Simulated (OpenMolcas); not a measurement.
**One shape, several levels: AlSbH3F (SMILES [F][AlH][SbH2])**

Wanted: a comparison of 5 runs (B3LYP/def2-SVP, M06-L/def2-SVP, PBE/def2-SVP, PBE0/def2-SVP, SVWN5/def2-SVP) of AlSbH3F. 

The calculation is run with OpenMolcas 26.06.

### 1 The molecule

The species is AlSbH3F (6 atoms), meant as a singlet with charge 0. As SMILES, `[F][AlH][SbH2]`. Geometry: relaxed at PBE0-D4/def2-TZVP. This is one conformer, not always the lowest.

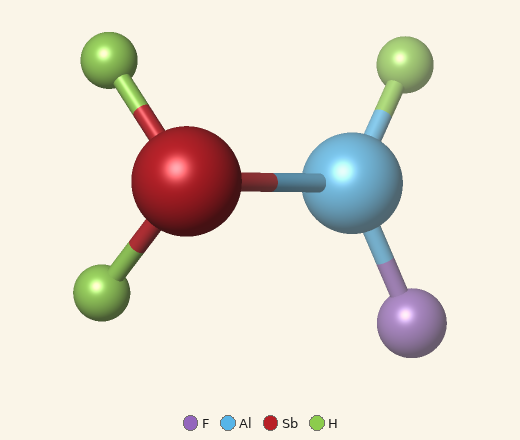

Viewed from a chosen angle; fluorine purple, aluminium blue, antimony red, hydrogen green.

### 2 Energy and gradient at B3LYP/def2-SVP (core potential) (run 1)

coord.xyz

```xyz
6

F     -1.114600    -1.632400     1.262300
Al    -0.336100    -1.039300    -0.069800
Sb     1.279900     1.003700     0.334800
H     -0.594800    -1.800700    -1.431700
H      0.842100     1.592000    -1.209900
H     -0.034400     1.812900     1.068100
```

calc.input

```
>>> EXPORT MOLCAS_PRINT=2

&GATEWAY
  BasLib=$CurrDir
  Coord=coord.xyz
  Basis=def2-SVP
  Group=NoSym

&SEWARD
  GridInput
  Grid=UltraFine
  End of Grid

&SCF
  KSDFT=B3LYP
  Thresholds=1e-10 1e-07 1e-07 1e-05
  PrOrbitals=1 2

&ALASKA
```

The basis set def2-SVP is read from a file made from the Basis Set Exchange's data (not shown).

Started as:

```bash
export MOLCAS_MEM=1860
pymolcas calc.input > calc.log
```

The program printed:

```text
--- Start Module: gateway ---
[...]
--- Stop Module: gateway /rc=_RC_ALL_IS_WELL_ ---
[...]
      Basis functions           73
[...]
--- Start Module: scf ---
[...]
       Convergence after  14 Iterations
[...]
::    Total KS-DFT energy                            -584.3354719365
[...]
      Total spin, S                                     0.0000000000
[...]
      Total electronic charge=   48.000000
      Total            charge=   -0.000000
[...]
      Dipole Moment (debye):
      Origin of the operator (angstrom)=    0.7340    0.3762    0.3590
                   X=  7.6530E-01               Y=  4.5844E-01               Z= -8.5180E-01           Total=  1.2335E+00
      Quadrupole Moment (debye*angstrom):
[...]
--- Stop Module: scf /rc=_RC_ALL_IS_WELL_ ---
[...]
--- Start Module: alaska ---
[...]
 *              Molecular gradients               *
 **************************************************
  Irreducible representation: a
 ------------------------------------------------------------------------------------------
                              X                       Y                       Z
 ------------------------------------------------------------------------------------------
  F1                6.06121110143754E-03    4.90797437480950E-03   -9.48630270919182E-03
  AL2              -4.68323299047579E-03   -2.71394070424069E-03    9.45626069040095E-03
  SB3              -5.48306896983597E-03    1.50708942478595E-03   -1.96636799882954E-03
  H4                3.06420169532085E-04    4.36552393175971E-04    1.18506322562606E-04
  H5                7.66313714437139E-04   -1.84611020818415E-03    3.73291124162201E-03
  H6                3.03235697499060E-03   -2.29156528042429E-03   -1.85500754657464E-03
 ------------------------------------------------------------------------------------------
--- Stop Module: alaska /rc=_RC_ALL_IS_WELL_ ---
[...]
```

It took 35 s on 1 thread of AMD EPYC 7R43 (Zen 3), shared host; peak memory 0.42 GiB.

### 3 Energy and gradient at M06-L/def2-SVP (core potential) (run 2)

test.input

```
&GATEWAY
BasLib = $CurrDir
Coord
6
angstrom
F       -1.114600      -1.632400       1.262300
Al      -0.336100      -1.039300      -0.069800
Sb       1.279900       1.003700       0.334800
H       -0.594800      -1.800700      -1.431700
H        0.842100       1.592000      -1.209900
H       -0.034400       1.812900       1.068100
Basis = def2-SVP
Group = NoSym
&SEWARD
GridInput
Grid=UltraFine
End of Grid
&SCF
KSDFT = M06L
Thresholds = 1e-10 1e-07 1e-07 1e-05
PrOrbitals = 0
&ALASKA
```

The basis set def2-SVP is read from a file made from the Basis Set Exchange's data (not shown).

Started as:

```bash
export MOLCAS_MEM=1860
pymolcas test.input > test.log
```

The program printed:

```text
--- Start Module: gateway ---
[...]
--- Stop Module: gateway /rc=_RC_ALL_IS_WELL_ ---
[...]
      Basis functions           73
[...]
--- Start Module: scf ---
[...]
       Convergence after  16 Iterations
[...]
::    Total KS-DFT energy                            -584.3758679740
[...]
      Total spin, S                                     0.0000000000
[...]
      Total electronic charge=   48.000000
      Total            charge=   -0.000000
[...]
      Dipole Moment (debye):
      Origin of the operator (angstrom)=    0.7340    0.3762    0.3590
                   X=  8.8557E-01               Y=  4.8947E-01               Z= -8.1387E-01           Total=  1.2985E+00
      Quadrupole Moment (debye*angstrom):
[...]
--- Stop Module: scf /rc=_RC_ALL_IS_WELL_ ---
[...]
--- Start Module: alaska ---
[...]
 *              Molecular gradients               *
 **************************************************
  Irreducible representation: a
 ------------------------------------------------------------------------------------------
                              X                       Y                       Z
 ------------------------------------------------------------------------------------------
  F1                5.38121593574026E-03    4.45059964735428E-03   -8.89625367717883E-03
  AL2              -3.57615648568488E-03   -1.90664573290711E-03    1.04048527173610E-02
  SB3              -6.82493534041129E-03    1.96224106634624E-03   -2.78586397782643E-03
  H4                5.26794557753618E-05   -1.22421222554792E-04   -1.11330973318324E-03
  H5                1.23880157000866E-03   -1.93556273054729E-03    4.25827616927599E-03
  H6                3.72839486460119E-03   -2.44821102771686E-03   -1.86770149843629E-03
 ------------------------------------------------------------------------------------------
--- Stop Module: alaska /rc=_RC_ALL_IS_WELL_ ---
[...]
```

Wall time 27 s (1 thread of AMD EPYC 7R43 (Zen 3), shared host); peak memory 0.42 GiB.

Runs 3 to 4 aren't shown in full; the table further down has their settings and results.

### 4 Energy and forces at SVWN5/def2-SVP (core potential) (run 5)

job.input

```
* AlFH3Sb Kohn-Sham DFT
&GATEWAY
BasLib = $CurrDir
Coord
6
angstrom
F       -1.114600      -1.632400       1.262300
Al      -0.336100      -1.039300      -0.069800
Sb       1.279900       1.003700       0.334800
H       -0.594800      -1.800700      -1.431700
H        0.842100       1.592000      -1.209900
H       -0.034400       1.812900       1.068100
Basis = def2-SVP
Group = NoSym
&SEWARD
GridInput
Grid=UltraFine
End of Grid
&SCF
KSDFT = SVWN5
Thresholds = 1e-10 1e-07 1e-07 1e-05
PrOrbitals = 0
&ALASKA
```

The basis set def2-SVP is read from a file made from the Basis Set Exchange's data (not shown).

Started as:

```bash
export MOLCAS_MEM=1860
pymolcas job.input > job.log
```

The program printed:

```text
--- Start Module: gateway ---
[...]
--- Stop Module: gateway /rc=_RC_ALL_IS_WELL_ ---
[...]
      Basis functions           73
[...]
--- Start Module: scf ---
[...]
       Convergence after  18 Iterations
[...]
::    Total KS-DFT energy                            -582.1566757113
[...]
      Total spin, S                                     0.0000000000
[...]
      Total electronic charge=   48.000000
      Total            charge=   -0.000000
[...]
      Dipole Moment (debye):
      Origin of the operator (angstrom)=    0.7340    0.3762    0.3590
                   X=  5.6763E-01               Y=  5.2025E-01               Z= -8.8256E-01           Total=  1.1712E+00
      Quadrupole Moment (debye*angstrom):
[...]
--- Stop Module: scf /rc=_RC_ALL_IS_WELL_ ---
[...]
--- Start Module: alaska ---
[...]
 *              Molecular gradients               *
 **************************************************
  Irreducible representation: a
 ------------------------------------------------------------------------------------------
                              X                       Y                       Z
 ------------------------------------------------------------------------------------------
  F1                3.92696756333777E-03    3.37839909490611E-03   -6.19342443122051E-03
  AL2              -6.43014471696401E-03   -8.62999585873947E-03    2.70512719111160E-03
  SB3              -4.32307706907586E-03    6.10714326761297E-03   -2.33377185828099E-03
  H4                1.01130167964580E-03    2.61710968451423E-03    3.28366413986991E-03
  H5                1.89263820401675E-03   -1.45821392826240E-03    3.92882985193177E-03
  H6                3.92231433907098E-03   -2.01444226002279E-03   -1.39042489337515E-03
 ------------------------------------------------------------------------------------------
--- Stop Module: alaska /rc=_RC_ALL_IS_WELL_ ---
[...]
```

It took 27 s on 1 thread of AMD EPYC 7R43 (Zen 3), shared host; peak memory 0.42 GiB.

### 5 Overview of the runs

| run | level | energy (Eh) | dipole moment (D) | HOMO energy (eV) | LUMO energy (eV) | wall time |
| --- | --- | --- | --- | --- | --- | --- |
| 1 | B3LYP/def2-SVP (core potential) | -584.335472 | 1.23 | -6.92 | -1.53 | 35 s |
| 2 | M06-L/def2-SVP (core potential) | -584.375868 | 1.30 | -6.23 | -1.65 | 27 s |
| 3 | PBE/def2-SVP (core potential) | -583.983998 | 1.14 | -6.13 | -2.09 | 35 s |
| 4 | PBE0/def2-SVP (core potential) | -584.023025 | 1.25 | -7.14 | -1.37 | 29 s |
| 5 | SVWN5/def2-SVP (core potential) | -582.156676 | 1.17 | -6.26 | -2.29 | 27 s |

### 6 What came out

| quantity | value |
| --- | --- |
| run 5: total energy | -582.15668 Eh |
| run 5: dipole moment | 1.17 D |
| run 5: HOMO energy | -6.26 eV |
| run 5: LUMO energy | -2.29 eV |
| run 5: HOMO–LUMO gap | 3.96 eV |
| run 5: largest force on an atom | 0.571 eV/Å |

**Reading.** The dipole moment (its size) runs from 1.14 D (PBE/def2-SVP) to 1.30 D (M06-L/def2-SVP). The HOMO–LUMO gap runs from 3.96 eV (SVWN5/def2-SVP) to 5.77 eV (PBE0/def2-SVP). Totals of different functionals can't be ranked against each other. All runs together took 2.6 min, the longest 35 s.
